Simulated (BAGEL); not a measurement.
# HF/STO-3G (density fitting with qzvpp-jkfit) run of C2H5B (SMILES BC=C)

What is the vertical ionisation energy of C2H5B at HF/STO-3G (density fitting with qzvpp-jkfit)? 

The calculation is run with BAGEL 1.2.2.

2 further runs of the same task are left out: 2 set aside as unsound or not needed.

## Step 1: The molecule

The species is C2H5B (8 atoms), meant as a singlet with charge 0. As SMILES, `BC=C`. Geometry: relaxed at PBE0-D4/def2-TZVP.

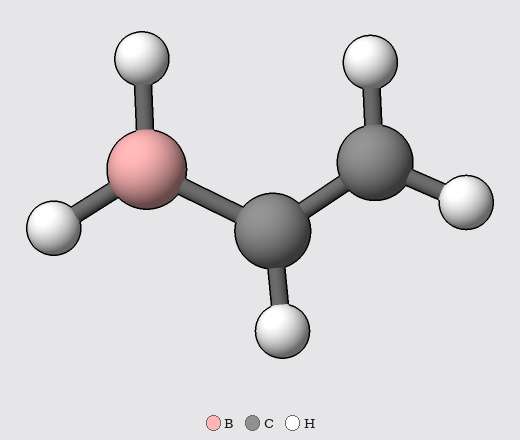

Viewed from a chosen angle; boron pink, carbon grey, hydrogen white.

## Step 2: The energy at HF/STO-3G (density fitting with qzvpp-jkfit)

hf.json

```json
{ "bagel": [

{
  "title": "molecule",
  "basis": "sto-3g",
  "df_basis": "qzvpp-jkfit",
  "angstrom": true,
  "geometry": [
    { "atom": "B", "xyz": [   -0.619200,    0.876300,   -0.693900 ] },
    { "atom": "C", "xyz": [    0.322000,    0.273500,    0.357500 ] },
    { "atom": "C", "xyz": [    0.459500,   -1.054300,    0.465500 ] },
    { "atom": "H", "xyz": [   -1.226400,    0.135900,   -1.414800 ] },
    { "atom": "H", "xyz": [   -0.762800,    2.058300,   -0.813400 ] },
    { "atom": "H", "xyz": [    0.897400,    0.899500,    1.037300 ] },
    { "atom": "H", "xyz": [   -0.092700,   -1.722500,   -0.189400 ] },
    { "atom": "H", "xyz": [    1.114300,   -1.523800,    1.195500 ] }
  ]
},
{
  "title": "hf"
},
{
  "title": "print",
  "file": "orbitals.molden",
  "orbitals": true
}

]}
```

Launch:

```sh
$ BAGEL_NUM_THREADS=1 BAGEL hf.json > hf.out
```

The log of the run:

```text
* using 1 threads per process

  ===============================================================
  ===============================================================

  *** Geometry ***

  { "atom" : "B", "xyz" : [     -1.170118,      1.655967,     -1.311281 ] },
  { "atom" : "C", "xyz" : [      0.608492,      0.516840,      0.675577 ] },
  { "atom" : "C", "xyz" : [      0.868329,     -1.992338,      0.879668 ] },
  { "atom" : "H", "xyz" : [     -2.317560,      0.256814,     -2.673585 ] },
  { "atom" : "H", "xyz" : [     -1.441483,      3.889623,     -1.537103 ] },
  { "atom" : "H", "xyz" : [      1.695840,      1.699809,      1.960213 ] },
  { "atom" : "H", "xyz" : [     -0.175178,     -3.255053,     -0.357914 ] },
  { "atom" : "H", "xyz" : [      2.105722,     -2.879565,      2.259168 ] },

  Number of auxiliary basis functions:      315

  Since a DF basis is specified, we compute 2- and 3-index integrals:
    o Being stored without compression. Storage requirement is 0.001 GB

  Number of basis functions:       20
  Number of electrons      :       22

    * METHOD: MOLECULE                             0.10

  *** RHF ***

  === Nuclear Repulsion ===
    58.0874422087

      * DIIS with orbital gradients will be used.

  === RHF iteration (sto-3g) ===
      0       -101.99332538          0.01221140           0.00
      1       -102.02252036          0.00352215           0.00
      2       -102.02462231          0.00148112           0.00
      3       -102.02488808          0.00018563           0.00
      4       -102.02489549          0.00006239           0.00
      5       -102.02489662          0.00000805           0.00
      6       -102.02489664          0.00000243           0.00
      7       -102.02489664          0.00000053           0.00
      8       -102.02489664          0.00000010           0.00
      9       -102.02489664          0.00000002           0.00
     10       -102.02489664          0.00000001           0.00
    * SCF iteration converged.

    * Permanent dipole moment:
           (   -0.168266,     0.290621,    -0.181448) a.u.

    * METHOD: HF                                   0.11

    * METHOD: PRINT                                0.00

  ===============================================================
```

Run time: 0.38 s. Hardware: 1 thread of Arm Neoverse N1, shared host; peak memory 0.081 GiB.

## Step 3: The doublet cation, same level

input.json

```json
{ "bagel" : [

{
  "title" : "molecule",
  "basis" : "sto-3g",
  "df_basis" : "qzvpp-jkfit",
  "angstrom" : true,
  "geometry" : [
    { "atom" : "B", "xyz" : [   -0.619200,    0.876300,   -0.693900 ] },
    { "atom" : "C", "xyz" : [    0.322000,    0.273500,    0.357500 ] },
    { "atom" : "C", "xyz" : [    0.459500,   -1.054300,    0.465500 ] },
    { "atom" : "H", "xyz" : [   -1.226400,    0.135900,   -1.414800 ] },
    { "atom" : "H", "xyz" : [   -0.762800,    2.058300,   -0.813400 ] },
    { "atom" : "H", "xyz" : [    0.897400,    0.899500,    1.037300 ] },
    { "atom" : "H", "xyz" : [   -0.092700,   -1.722500,   -0.189400 ] },
    { "atom" : "H", "xyz" : [    1.114300,   -1.523800,    1.195500 ] }
  ]
},
{ "title" : "uhf", "charge" : 1, "nopen" : 1 },
{ "title" : "print", "file" : "orbitals.molden", "orbitals" : true }

]}
```

Launch:

```sh
$ BAGEL_NUM_THREADS=1 BAGEL input.json > input.out
```

The log of the run:

```text
* using 1 threads per process

  ===============================================================
  ===============================================================

  *** Geometry ***

  { "atom" : "B", "xyz" : [     -1.170118,      1.655967,     -1.311281 ] },
  { "atom" : "C", "xyz" : [      0.608492,      0.516840,      0.675577 ] },
  { "atom" : "C", "xyz" : [      0.868329,     -1.992338,      0.879668 ] },
  { "atom" : "H", "xyz" : [     -2.317560,      0.256814,     -2.673585 ] },
  { "atom" : "H", "xyz" : [     -1.441483,      3.889623,     -1.537103 ] },
  { "atom" : "H", "xyz" : [      1.695840,      1.699809,      1.960213 ] },
  { "atom" : "H", "xyz" : [     -0.175178,     -3.255053,     -0.357914 ] },
  { "atom" : "H", "xyz" : [      2.105722,     -2.879565,      2.259168 ] },

  Number of auxiliary basis functions:      315

  Since a DF basis is specified, we compute 2- and 3-index integrals:
    o Being stored without compression. Storage requirement is 0.001 GB

  Number of basis functions:       20
  Number of electrons      :       22

    * METHOD: MOLECULE                             0.10

  *** Open-shell HF ***

  === Nuclear Repulsion ===
    58.0874422087

      * DIIS with orbital gradients will be used.

  === UHF iteration (sto-3g) ===
      0       -101.64554460          0.04375961           0.01
      1       -101.72832572          0.00733532           0.01
      2       -101.73128109          0.00189287           0.01
      3       -101.73159754          0.00041173           0.01
      4       -101.73163881          0.00022238           0.01
      5       -101.73165950          0.00008185           0.01
      6       -101.73166139          0.00003055           0.01
      7       -101.73166164          0.00000573           0.01
      8       -101.73166180          0.00000125           0.01
      9       -101.73166185          0.00000033           0.01
     10       -101.73166186          0.00000014           0.01
     11       -101.73166187          0.00000003           0.01
     12       -101.73166187          0.00000002           0.01
     13       -101.73166187          0.00000001           0.01
     14       -101.73166187          0.00000000           0.01
    * SCF iteration converged.

    * S^2 (UHF) is 0.7535

    * Permanent dipole moment:
           (   -0.516366,     0.655478,    -0.565018) a.u.

    * METHOD: UHF                                  0.18

    * METHOD: PRINT                                0.00

  ===============================================================
```

Run time: 0.44 s. Hardware: 1 thread of Arm Neoverse N1, shared host; peak memory 0.081 GiB.

## Step 4: Results

At HF/STO-3G (density fitting with qzvpp-jkfit):

| quantity | value |
| --- | --- |
| singlet C2H5B: total energy | -102.02490 Eh |
| singlet C2H5B: dipole moment | 0.97 D |
| singlet C2H5B: HOMO energy | -9.13 eV |
| singlet C2H5B: LUMO energy | 5.44 eV |
| singlet C2H5B: HOMO–LUMO gap | 14.57 eV |
| doublet cation: total energy | -101.73166 Eh |
| doublet cation: ⟨S²⟩ | 0.753 |
| vertical ionisation energy (to the doublet cation) | 7.979 eV |

Removing an electron at fixed nuclei costs 7.98 eV (184 kcal/mol). −ε(HOMO) before ionisation, 9.13 eV, is 1.15 eV above this ionisation energy. In a minimal basis such a difference can be off by several eV, whatever the method.
